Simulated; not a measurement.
# Sn3BC: one candidate of a structure search, part 2 of 2

Aim: relax a trial structure of Sn3BC and see where it ends.

DFT PBE, scalar-relativistic, plane waves, PAW.

## 4. Relaxation on the finer mesh

The end of the coarse run is made exact in the group found at a tolerance of 0.06 Å and reduced to its primitive cell.

Input file input.yaml:

```yaml
crystal:
  lattice:
    - [4.7269607377, 0.0, 0.0]
    - [0.0, 4.7269607377, 0.0]
    - [0.0, 0.0, 4.7269607377]
  atoms:
    - { symbol: Sn, position: [0.5, 0.0, 0.0] }
    - { symbol: Sn, position: [0.0, 0.5, 0.0] }
    - { symbol: Sn, position: [0.0, 0.0, 0.5] }
    - { symbol: B, position: [0.5, 0.5, 0.5] }
    - { symbol: C, position: [0.0, 0.0, 0.0] }
basis:
  ecutwfc: 420
kpoints:
  mp_grid: { grid: [8, 8, 8] }
hamiltonian:
  xc: pbe
scf:
  occupations: { method: gaussian, width: 0.1 }
output:
  forces: true
  stress: true
  eigenvalues: true
  write_density: true
  write_potential: true
  elf: true
  volumetric_format: npy
relax:
  adjacent_minimum: "off"
  f_tol: 0.01
  max_steps: 80
  cell: { stress_tol: 0.05 }
```

Started as:

```
$ dft run input.yaml --threads 1 --pin off --max-ram 2560MiB --backend cpu --events-out ev --progress --plain --runs-dir out
```

Output:

```text
Warning: RAYON_NUM_THREADS=1 ignored (pool sized by the plan → 1); use --threads N
[... 10 set-up lines as earlier in the session ...]
Crystal: 5 atoms, lattice volume = 105.620 Å³
Basis set: ecut = 420 eV, 2103 PW (Γ), exchange–correlation on 64×64×64 points (8 copies of the dense FFT grid, shifted against one another)
Bands: 30, of which v1, the nominal top of the filled ones, is band 25 counted from 1 (24 counted from 0)
[... 1 set-up line as earlier in the session ...]
Space group: Pm-3m (ITA 221), of the structure as read, at distance tolerance 4.7e-5 Å
k-points: 35 of 512
[... 10 set-up lines as earlier in the session ...]
SCF iter   1: F=—  HF=-18471.847268 eV  |F-HF|=—  |Δ(HF+E_count)|=         —  Δρ=1.59e-2  dr2=7.77e-1  ethr=1.77e-3  ⟨swp⟩=6.6  Hψ=4519  notcnv=0
preconditioner: auto → Kerker (q_TF=auto, 2.400 Å⁻¹)  [metal: Δε(μ)=0.004 eV  Ē_g=17.065 eV  σ=0.100 eV  W_gap=0.02  n_scr=26 (ndim 8)  ℏωp=25.3 eV  f_vac=0.000  D(μ)=3.28/eV (n_scr^D=26)]
SCF iter   2: F=—  HF=-18471.725623 eV  |F-HF|=—  |Δ(HF+E_count)|=   1.22e-1  Δρ=3.75e-3  dr2=4.20e-2  ethr=1.59e-3  ⟨swp⟩=2.2  Hψ=1518  notcnv=0  defer=19
SCF iter   3: F=—  HF=-18471.719276 eV  |F-HF|=—  |Δ(HF+E_count)|=   6.35e-3  Δρ=2.57e-3  dr2=1.38e-2  ethr=8.57e-5  ⟨swp⟩=1.3  Hψ=1049  notcnv=0  defer=23
SCF iter   4: F=—  HF=-18471.715207 eV  |F-HF|=—  |Δ(HF+E_count)|=   4.07e-3  Δρ=5.44e-4  dr2=8.09e-4  ethr=2.81e-5  ⟨swp⟩=2.0  Hψ=1334  notcnv=0  defer=23
SCF iter   5: F=—  HF=-18471.715068 eV  |F-HF|=—  |Δ(HF+E_count)|=   1.38e-4  Δρ=2.06e-4  dr2=4.42e-5  ethr=1.65e-6  ⟨swp⟩=2.9  Hψ=1871  notcnv=0  defer=23
SCF iter   6: F=—  HF=-18471.715083 eV  |F-HF|=—  |Δ(HF+E_count)|=   1.47e-5  Δρ=5.64e-5  dr2=5.16e-6  ethr=9.03e-8  ⟨swp⟩=2.1  Hψ=1257  notcnv=0  defer=24
SCF iter   7: F=—  HF=-18471.715083 eV  |F-HF|=—  |Δ(HF+E_count)|=   3.63e-7  Δρ=2.29e-5  dr2=8.33e-7  ethr=1.05e-8  ⟨swp⟩=2.0  Hψ=1320  notcnv=0  defer=24
SCF iter   8: F=-18471.715083 eV  HF=-18471.715083 eV  |F-HF|=1.95e-8  |Δ(HF+E_count)|=   6.77e-8  Δρ=5.75e-6  dr2=5.77e-8  ethr=2.04e-10  ⟨swp⟩=10.8  Hψ=7004  notcnv=0
SCF 1 converged in 8 iterations: F = -18471.715083 eV  dr2 = 5.77e-8
relax step   1: F+E_penalty+E_count = -18471.71508309 eV  Δ(F+E_penalty+E_count) = +0.000e0 eV  max|allowed force component| = 2.515e-29 eV/Å  Δτ_max = 0.0000 Å  P = -1.834 GPa  Ω = 105.620 Å³  (8 SCF iters, dr2 threshold 1.00e-7 eV, accepted)
Crystal: 5 atoms, lattice volume = 100.891 Å³
Basis set: ecut = 420 eV, 1935 PW (Γ), exchange–correlation on 64×64×64 points (8 copies of the dense FFT grid, shifted against one another)
[... 2 set-up lines as earlier in the session ...]
iter 1 solved again at ethr=9.58e-5 eV; its pass at ethr=3.10e-3 eV (dr2=4.70e-2 eV) is discarded
SCF iter   1: F=—  HF=-18471.743532 eV  |F-HF|=—  |Δ(HF+E_count)|=         —  Δρ=5.18e-3  dr2=4.78e-2  ethr=9.58e-5  ⟨swp⟩=1.0  Hψ=5685  notcnv=0
preconditioner: auto → Kerker (q_TF=auto, 2.419 Å⁻¹)  [metal: Δε(μ)=0.053 eV  Ē_g=17.274 eV  σ=0.100 eV  W_gap=0.28  n_scr=26 (ndim 8)  ℏωp=25.9 eV  f_vac=0.000  D(μ)=2.91/eV (n_scr^D=18)]
SCF iter   2: F=—  HF=-18471.733857 eV  |F-HF|=—  |Δ(HF+E_count)|=   9.68e-3  Δρ=1.17e-3  dr2=2.78e-3  ethr=9.58e-5  ⟨swp⟩=2.0  Hψ=1332  notcnv=0
SCF iter   3: F=—  HF=-18471.733378 eV  |F-HF|=—  |Δ(HF+E_count)|=   4.79e-4  Δρ=5.50e-4  dr2=3.83e-4  ethr=5.68e-6  ⟨swp⟩=2.0  Hψ=1179  notcnv=0
SCF iter   4: F=—  HF=-18471.733349 eV  |F-HF|=—  |Δ(HF+E_count)|=   2.86e-5  Δρ=1.79e-4  dr2=3.42e-5  ethr=7.82e-7  ⟨swp⟩=1.9  Hψ=1192  notcnv=0
SCF iter   5: F=—  HF=-18471.733349 eV  |F-HF|=—  |Δ(HF+E_count)|=   3.09e-7  Δρ=2.67e-5  dr2=5.87e-7  ethr=6.99e-8  ⟨swp⟩=2.1  Hψ=1338  notcnv=0
SCF iter   6: F=-18471.733349 eV  HF=-18471.733349 eV  |F-HF|=9.29e-8  |Δ(HF+E_count)|=   1.42e-7  Δρ=7.75e-6  dr2=1.21e-7  ethr=1.02e-9  ⟨swp⟩=11.6  Hψ=8104  notcnv=0
SCF 2 converged in 6 iterations: F = -18471.733349 eV  dr2 = 1.21e-7
relax step   2: F+E_penalty+E_count = -18471.73334894 eV  Δ(F+E_penalty+E_count) = -1.827e-2 eV  max|allowed force component| = 2.014e-29 eV/Å  Δτ_max = 0.0000 Å  P = +0.934 GPa  Ω = 100.891 Å³  energy of the carried Pulay correction = +3.113e-3 eV  (6 SCF iters, dr2 threshold 5.00e-7 eV, accepted)
Crystal: 5 atoms, lattice volume = 102.439 Å³
Basis set: ecut = 420 eV, 2007 PW (Γ), exchange–correlation on 64×64×64 points (8 copies of the dense FFT grid, shifted against one another)
iter 1 solved again at ethr=1.08e-5 eV; its pass at ethr=3.10e-3 eV (dr2=5.28e-3 eV) is discarded
SCF iter   1: F=—  HF=-18471.737733 eV  |F-HF|=—  |Δ(HF+E_count)|=         —  Δρ=1.83e-3  dr2=6.17e-3  ethr=1.08e-5  ⟨swp⟩=1.8  Hψ=5655  notcnv=0
preconditioner: auto → Kerker (q_TF=auto, 2.413 Å⁻¹)  [metal: Δε(μ)=0.018 eV  Ē_g=17.271 eV  σ=0.100 eV  W_gap=0.10  n_scr=26 (ndim 8)  ℏωp=25.7 eV  f_vac=0.000  D(μ)=3.27/eV (n_scr^D=26)]
SCF iter   2: F=—  HF=-18471.736515 eV  |F-HF|=—  |Δ(HF+E_count)|=   1.22e-3  Δρ=3.96e-4  dr2=3.19e-4  ethr=1.08e-5  ⟨swp⟩=1.9  Hψ=1301  notcnv=0
SCF iter   3: F=—  HF=-18471.736479 eV  |F-HF|=—  |Δ(HF+E_count)|=   3.61e-5  Δρ=1.91e-4  dr2=4.71e-5  ethr=6.50e-7  ⟨swp⟩=2.0  Hψ=1130  notcnv=0
SCF iter   4: F=—  HF=-18471.736474 eV  |F-HF|=—  |Δ(HF+E_count)|=   5.00e-6  Δρ=6.23e-5  dr2=3.99e-6  ethr=9.61e-8  ⟨swp⟩=1.9  Hψ=1217  notcnv=0
SCF iter   5: F=-18471.736474 eV  HF=-18471.736474 eV  |F-HF|=4.11e-9  |Δ(HF+E_count)|=   7.30e-8  Δρ=9.46e-6  dr2=7.29e-8  ethr=1.02e-9  ⟨swp⟩=12.1  Hψ=8479  notcnv=0
SCF 3 converged in 5 iterations: F = -18471.736474 eV  dr2 = 7.29e-8
relax step   3: F+E_penalty+E_count = -18471.73647444 eV  Δ(F+E_penalty+E_count) = -3.126e-3 eV  max|allowed force component| = 6.613e-30 eV/Å  Δτ_max = 0.0000 Å  P = -0.057 GPa  Ω = 102.439 Å³  energy of the carried Pulay correction = +2.078e-3 eV  (5 SCF iters, dr2 threshold 5.00e-7 eV, accepted)
Crystal: 5 atoms, lattice volume = 102.348 Å³
iter 1 solved again at ethr=3.18e-8 eV; its pass at ethr=3.10e-3 eV (dr2=1.56e-5 eV) is discarded
SCF iter   1: F=—  HF=-18471.736539 eV  |F-HF|=—  |Δ(HF+E_count)|=         —  Δρ=1.02e-4  dr2=1.93e-5  ethr=3.18e-8  ⟨swp⟩=2.0  Hψ=5434  notcnv=0
preconditioner: auto → Kerker (q_TF=auto, 2.413 Å⁻¹)  [metal: Δε(μ)=0.025 eV  Ē_g=17.261 eV  σ=0.100 eV  W_gap=0.14  n_scr=26 (ndim 8)  ℏωp=25.7 eV  f_vac=0.000  D(μ)=3.22/eV (n_scr^D=26)]
SCF iter   2: F=—  HF=-18471.736554 eV  |F-HF|=—  |Δ(HF+E_count)|=   1.44e-5  Δρ=2.29e-5  dr2=9.46e-7  ethr=3.18e-8  ⟨swp⟩=1.9  Hψ=1301  notcnv=0
SCF iter   3: F=—  HF=-18471.736552 eV  |F-HF|=—  |Δ(HF+E_count)|=   2.08e-6  Δρ=1.05e-5  dr2=1.22e-7  ethr=1.93e-9  ⟨swp⟩=2.0  Hψ=1126  notcnv=0
SCF iter   4: F=—  HF=-18471.736552 eV  |F-HF|=—  |Δ(HF+E_count)|=   1.88e-8  Δρ=3.25e-6  dr2=8.68e-9  ethr=2.49e-10  ⟨swp⟩=1.9  Hψ=1247  notcnv=0
SCF iter   5: F=-18471.736552 eV  HF=-18471.736552 eV  |F-HF|=4.00e-11  |Δ(HF+E_count)|=   1.01e-9  Δρ=4.33e-7  dr2=2.01e-10  ethr=1.68e-11  ⟨swp⟩=7.8  Hψ=5798  notcnv=0
SCF 4 converged in 5 iterations: F = -18471.736552 eV  dr2 = 2.01e-10
relax step   4: F+E_penalty+E_count = -18471.73655159 eV  Δ(F+E_penalty+E_count) = -7.715e-5 eV  max|allowed force component| = 1.678e-29 eV/Å  Δτ_max = 0.0000 Å  P = -0.002 GPa  Ω = 102.348 Å³  energy of the carried Pulay correction = +2.139e-3 eV  (5 SCF iters, dr2 threshold 8.24e-9 eV, accepted)
[... 1 set-up line as earlier in the session ...]
iter 1 solved again at ethr=5.60e-7 eV; its pass at ethr=3.10e-3 eV (dr2=2.74e-4 eV) is discarded
SCF iter   1: F=—  HF=-18471.734508 eV  |F-HF|=—  |Δ(HF+E_count)|=         —  Δρ=5.77e-5  dr2=7.89e-7  ethr=5.60e-7  ⟨swp⟩=3.0  Hψ=7007  notcnv=0
preconditioner: auto → Kerker (q_TF=auto, 2.413 Å⁻¹)  [metal: Δε(μ)=0.025 eV  Ē_g=17.262 eV  σ=0.100 eV  W_gap=0.14  n_scr=26 (ndim 8)  ℏωp=25.7 eV  f_vac=0.000  D(μ)=3.22/eV (n_scr^D=26)]
SCF iter   2: F=—  HF=-18471.734520 eV  |F-HF|=—  |Δ(HF+E_count)|=   1.14e-5  Δρ=2.96e-5  dr2=1.44e-7  ethr=1.61e-9  ⟨swp⟩=2.7  Hψ=1995  notcnv=0
SCF iter   3: F=—  HF=-18471.734520 eV  |F-HF|=—  |Δ(HF+E_count)|=   4.28e-7  Δρ=1.26e-5  dr2=3.08e-8  ethr=2.95e-10  ⟨swp⟩=2.1  Hψ=1460  notcnv=0
SCF iter   4: F=—  HF=-18471.734520 eV  |F-HF|=—  |Δ(HF+E_count)|=   8.90e-8  Δρ=1.29e-6  dr2=6.12e-10  ethr=6.30e-11  ⟨swp⟩=2.1  Hψ=1446  notcnv=0
SCF iter   5: F=—  HF=-18471.734520 eV  |F-HF|=—  |Δ(HF+E_count)|=  1.49e-10  Δρ=3.22e-7  dr2=1.08e-10  ethr=1.25e-12  ⟨swp⟩=2.0  Hψ=1912  notcnv=0
SCF iter   6: F=-18471.734520 eV  HF=-18471.734520 eV  |F-HF|=7.28e-12  |Δ(HF+E_count)|=  3.64e-12  Δρ=5.04e-8  dr2=4.89e-12  ethr=1.00e-12  ⟨swp⟩=6.4  Hψ=5076  notcnv=0
SCF 5 converged in 6 iterations: F = -18471.734520 eV  dr2 = 4.89e-12
relax step   5: F+E_penalty+E_count = -18471.73452021 eV  Δ(F+E_penalty+E_count) = +2.031e-3 eV  max|allowed force component| = 1.688e-29 eV/Å  Δτ_max = 0.0000 Å  P = -0.014 GPa  Ω = 102.348 Å³  stress off target by 1.38e-2 GPa  SCF on the basis re-selected at this cell (its energy is not comparable with the rows above)  (6 SCF iters)
basis re-selected at this cell: Δ(F+E_penalty+E_count) = +2.031e-3 eV, ΔP = -0.012 GPa vs the last step (what re-selecting the basis moved, of the pressure what is left beyond the Pulay correction that the steps carried, after the strain that the cell walked since its last selection, with what the two solves' SCF thresholds leave and, on support functions, any second-order correction that the steps lacked; it is no measure of the basis error at this ecutwfc). This SCF's stress stands 1.38e-2 GPa from its target on what of the cell is left free (relax.cell.stress_tol is 5.00e-2 GPa) and its largest allowed force component is 1.69e-29 eV/Å (relax.f_tol is 1.00e-2 eV/Å): within both
SCF converged after 6 iterations
Free energy (F): -18471.734520 eV
Harris-Foulkes:  -18471.734520 eV  (|F-HF|=7.28e-12)
Internal energy: -18471.718420 eV  (E = F + TS)
E sigma→0 (E₀):  -18471.726470 eV
Entropy (-TS):   -0.016100 eV (-3.220 meV/atom)
Fermi energy:    9.831246 eV
--- Per-component energies (eV) ---
  E_band       = -268.472509
  E_kinetic    = 677.374257
  E_local      = -3060.717371  (includes V_loc(G=0)·N_el)
  E_nonlocal   = -54.452729
  E_hartree    = 1809.736191
  E_xc         = -1222.654182
  E_vxc        = -378.770988  (∫ρ·V_xc dr)
  E_paw        = -12584.318169  (= ΣΔE_a)
  E_vpaw       = -1071.378169  (= ΣTr[D̂ρ^β])
  E_aug_tail   = 0.000002  (compensation charges beyond the density's cutoff)
  E_ewald      = -4036.686420
  E_smearing   = -0.016100  (= −TS)
  E_closure    = -0.000000  (closes the sum)
  Σ components = -18471.734520   (vs F -18471.734520, Δ=0.00e0)
--- Forces (eV/Å), atoms counted from 1 ---
  atom   1  Sn    -0.00000000    -0.00000000     0.00000000
  atom   2  Sn     0.00000000     0.00000000     0.00000000
  atom   3  Sn     0.00000000    -0.00000000     0.00000000
  atom   4  B      0.00000000    -0.00000000     0.00000000
  atom   5  C     -0.00000000     0.00000000     0.00000000
  max |Σ_I F_I| component: 2.08e-29 eV/Å
--- Stress (GPa, compression-positive) ---
       -0.013827       0.000000      -0.000000
        0.000000      -0.013827      -0.000000
       -0.000000      -0.000000      -0.013827
  P = ⅓ Tr σ = -0.0138 GPa (-0.138 kbar)
--- Band table (eV; the first three rows and the last of 35) ---
  k-point 0: bands = ["-12.1853", "-12.0353", "-12.0353", "-12.0353", "-11.9564", "-11.9564", "-11.8779", "-11.8779", "-11.8779", "-11.8399", "-11.8399", "-11.8085", "-11.7567", "-11.7567", "-11.7567", "-3.5155", "3.2010", "4.1717", "4.1717", "4.1717", "4.9854", "4.9854", "7.8188", "9.4395", "9.4395", "9.4395", "12.4526", "12.4526", "12.4526", "14.6569"]
  k-point 1: bands = ["-12.1729", "-12.0340", "-12.0257", "-12.0257", "-11.9558", "-11.9513", "-11.8792", "-11.8782", "-11.8782", "-11.8492", "-11.8398", "-11.8131", "-11.7677", "-11.7677", "-11.7567", "-3.4608", "2.5941", "3.8703", "4.2387", "4.2387", "5.0296", "6.1158", "7.4411", "9.3864", "9.3864", "9.9129", "11.9674", "12.1695", "12.1695", "14.4539"]
  k-point 2: bands = ["-12.1392", "-12.0307", "-11.9984", "-11.9984", "-11.9542", "-11.9371", "-11.8824", "-11.8791", "-11.8791", "-11.8752", "-11.8394", "-11.8261", "-11.7985", "-11.7985", "-11.7567", "-3.3136", "1.5509", "3.9988", "4.4138", "4.4138", "5.1440", "6.3704", "8.2367", "9.1811", "9.1811", "10.7292", "11.1186", "11.8103", "11.8103", "13.9522"]
  k-point 34: bands = ["-12.0150", "-12.0150", "-12.0150", "-11.9676", "-11.9676", "-11.9676", "-11.9544", "-11.8579", "-11.8579", "-11.8560", "-11.8560", "-11.8560", "-11.7891", "-11.7891", "-11.7891", "-2.3792", "1.8138", "1.8138", "1.8138", "4.7865", "5.8437", "5.8437", "5.8437", "11.3768", "11.3768", "11.3768", "13.0919", "13.6902", "13.6902", "13.6902"]
--- Relaxed structure (4 steps of the walk, 4 accepted, 1 SCFs on fresh bases) ---
  F+E_penalty+E_count = -18471.73452021 eV   max|allowed force component| = 1.688e-29 eV/Å   (the final SCF, on the basis selected at the relaxed cell)
  cell:  # Å, volume = 102.3478 Å³
    - [4.677633250333946, 5.128290021187366e-34, 1.2839532962581572e-34]
    - [5.128290021187366e-34, 4.677633250333946, 3.209883240645393e-34]
    - [3.8518598887744713e-34, 2.5679065925163143e-34, 4.677633250333946]
  atoms:
    - { symbol: Sn, position: [0.5, -1.1459113517442865e-35, -5.9417625646069294e-37] }
    - { symbol: Sn, position: [4.710968890513334e-35, 0.5, -1.867411091737359e-36] }
    - { symbol: Sn, position: [4.7109688905125624e-35, 8.488232235294199e-37, 0.5] }
    - { symbol: B, position: [0.5, 0.5, 0.5] }
    - { symbol: C, position: [1.8674110917323272e-35, 1.2732348353212452e-36, -1.4429994799733207e-36] }
```

Run time: 68 s. Hardware: 1 thread of Arm Neoverse N1, shared host; peak memory 0.41 GiB.

Step by step:

| step | energy from step 1 (eV/cell) | largest force component (eV/Å) | pressure (GPa) | volume (Å³) |
| --- | --- | --- | --- | --- |
| 1 | 0.0000 | 0.0000 | -1.83 | 105.62 |
| 2 | -0.0183 | 0.0000 | 0.93 | 100.89 |
| 3 | -0.0214 | 0.0000 | -0.06 | 102.44 |
| 4 | -0.0215 | 0.0000 | 0.00 | 102.35 |
| 5 | -0.0194 | 0.0000 | -0.01 | 102.35 |

Step 1 is the start. Step 5 repeats the geometry before it on a plane-wave basis chosen anew for that cell, so its energy need not be comparable with the rows above.

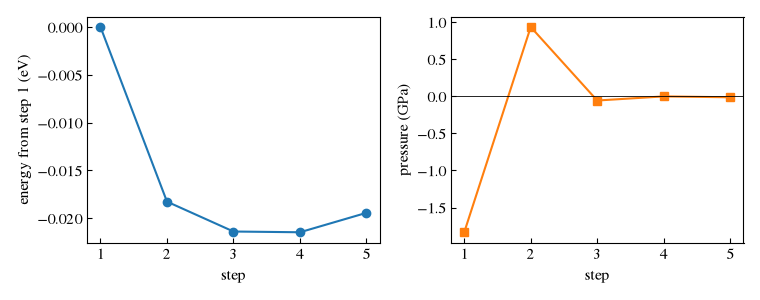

Energy and pressure along the relaxation.

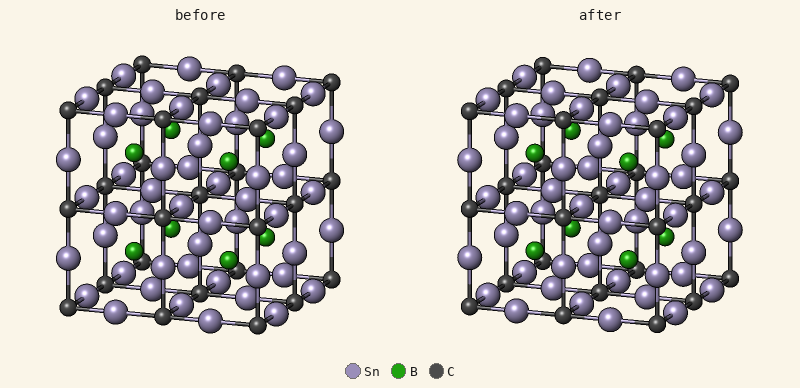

The structure before (left) and after (right) the relaxation, drawn at the same scale. The change is too small to see at this scale.

|  | before | after | change |
| --- | --- | --- | --- |
| a (Å) | 4.727 | 4.678 | -1.0 % |
| b (Å) | 4.727 | 4.678 | -1.0 % |
| c (Å) | 4.727 | 4.678 | -1.0 % |
| volume (Å³/atom) | 21.12 | 20.47 | -3.1 % |
| shortest distance (Å) | 2.363 | 2.339 | -1.0 % |
| space group (0.01 Å) | Pm-3m | Pm-3m | same |

Forces and stress were held to the start's 48 operations: a distortion of lower symmetry was not tested.

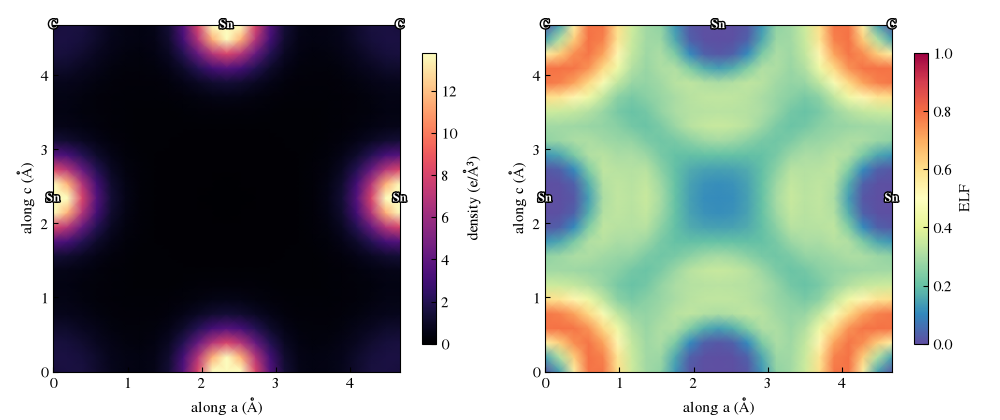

Density (left) and ELF (right) in a lattice plane of the grid's cell (edges 4.68 and 4.68 Å, at 0.000 of the third edge), which holds Sn and C. Only atoms in the plane are labelled; the density scale stops at 13.79 e/Å³. Both are smooth fields of the valence electrons: close to the nuclei they are not physical.

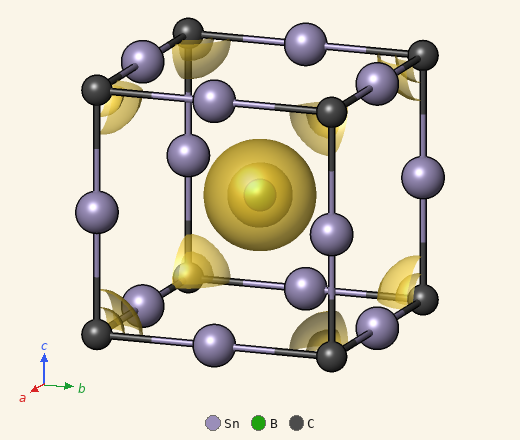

Surface of ELF = 0.73, drawn in one cell.

The highest ELF values outside the cores: 0.83 in the shell around B, 0.8 Å from B; 0.79 in the shell around C, 0.6 Å from C.

## 5. Variant: xc_grid 3, n_extra_bands 32

Input file input.yaml:

```yaml
crystal:
  lattice:
    - [4.6776332503, 0.0, 0.0]
    - [0.0, 4.6776332503, 0.0]
    - [0.0, 0.0, 4.6776332503]
  atoms:
    - { symbol: Sn, position: [0.5, 0.0, 0.0] }
    - { symbol: Sn, position: [0.0, 0.5, 0.0] }
    - { symbol: Sn, position: [0.0, 0.0, 0.5] }
    - { symbol: B, position: [0.5, 0.5, 0.5] }
    - { symbol: C, position: [0.0, 0.0, 0.0] }
basis:
  ecutwfc: 420
  xc_grid: 3
kpoints:
  mp_grid: { grid: [8, 8, 8] }
hamiltonian:
  xc: pbe
scf:
  occupations: { method: gaussian, width: 0.1 }
  n_extra_bands: 32
output:
  forces: true
  eigenvalues: true
  stress: true
```

Started as:

```
$ dft run input.yaml --threads 1 --pin off --max-ram 2560MiB --backend cpu --events-out ev --progress --plain --runs-dir out
```

Output (excerpt; [...] marks lines left out):

```text
Warning: RAYON_NUM_THREADS=1 ignored (pool sized by the plan → 1); use --threads N
scf.n_extra_bands = 32 over 25 filled bands (N_el = 49.0): the run solves 57 bands
[...]
[... 5 set-up lines as earlier in the session ...]
[...]
Crystal: 5 atoms, lattice volume = 102.348 Å³
Basis set: ecut = 420 eV, 2007 PW (Γ), exchange–correlation on 96×96×96 points (27 copies of the dense FFT grid, shifted against one another)
Bands: 57, of which v1, the nominal top of the filled ones, is band 25 counted from 1 (24 counted from 0)
[... 2 set-up lines as earlier in the session ...]
[...]
SCF iter   8: F=-18471.734529 eV  HF=-18471.734529 eV  |F-HF|=1.57e-9  |Δ(HF+E_count)|=   3.42e-8  Δρ=2.54e-6  dr2=8.33e-9  ethr=2.04e-10  ⟨swp⟩=14.5  Hψ=13023  notcnv=0
[...]
SCF converged after 8 iterations
Free energy (F): -18471.734529 eV
[...]
E sigma→0 (E₀):  -18471.726479 eV
Entropy (-TS):   -0.016100 eV (-3.220 meV/atom)
Fermi energy:    9.831241 eV
[...]
--- Forces (eV/Å), atoms counted from 1 ---
  atom   1  Sn    -0.00000000    -0.00000000    -0.00000000
  atom   2  Sn     0.00000000    -0.00000000     0.00000000
  atom   3  Sn     0.00000000     0.00000000     0.00000000
  atom   4  B      0.00000000     0.00000000     0.00000000
  atom   5  C     -0.00000000    -0.00000000     0.00000000
[...]
--- Stress (GPa, compression-positive) ---
       -0.013866       0.000000       0.000000
       -0.000000      -0.013866       0.000000
        0.000000       0.000000      -0.013866
  P = ⅓ Tr σ = -0.0139 GPa (-0.139 kbar)
--- Band table (eV; the first three rows and the last of 35) ---
[...]
```

Wall time 19 s (1 thread of Arm Neoverse N1, shared host); peak memory 0.46 GiB.

| run | ending | energy change | pressure (GPa) | gap (eV) | force (eV/Å) | cycles | time |
| --- | --- | --- | --- | --- | --- | --- | --- |
| step 4 | converged | 0 | 0.0 | 0.00 | 0.00 | - | 68 s |
| variant | converged | 0.0 meV/atom | 0.0 | 0.00 | 0.00 | 8 | 19 s |

Changing the numerical grids and band count hardly moves the energy: 0.0 meV/atom.

## 6. Summary of results

The summary covers parts 1 to 2. Changes of volume or cell count from the first structure of part 1.

| quantity | value |
| --- | --- |
| symmetry at the end (tolerance 0.05 Å) | space group Pm-3m (No. 221) |
| conventional cell | a = 4.678 Å, b = 4.678 Å, c = 4.678 Å, α = 90.00°, β = 90.00°, γ = 90.00° |
| volume | 20.47 Å³/atom |
| energy over the elements, grey Sn | +1.55 eV/atom |
| gap on the mesh | none (metal) |

In words: The space group Pm-3m (No. 221) is kept, and the volume per atom grows by 20.7 % from the first guess. The formation energy is positive, so the separate elements lie lower. No finished test with a distortion of lower symmetry is shown, so the end may be a saddle point.
